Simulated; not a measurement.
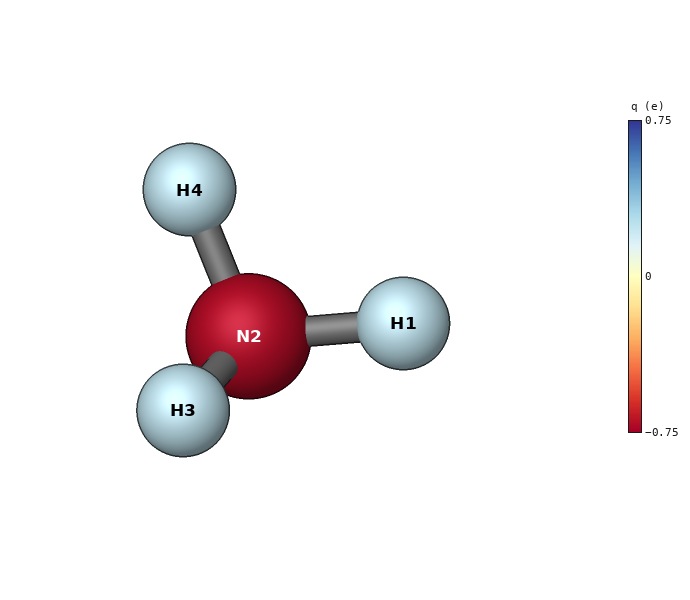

Atoms are coloured by their Mulliken charges. The computed structure is the end point of a PBE0-D4/def2-TZVP optimisation. Properties computed with RKS PBE0-D4/def2-TZVP.

List the Mulliken charges.

```json
{"atom": "H1", "value (e)": "0.23"}
{"atom": "N2", "value (e)": "−0.70"}
{"atom": "H3", "value (e)": "0.23"}
{"atom": "H4", "value (e)": "0.23"}
```

Mulliken values depend strongly on the basis set and can even reverse the polarity of a bond.

Cost: the PBE0-D4/def2-TZVP vibrational analysis behind this (4 atoms in its input) took 1.9 s of wall time on 8 threads of Arm Neoverse V1. The host was shared, so the time is rough. The program was a development build.
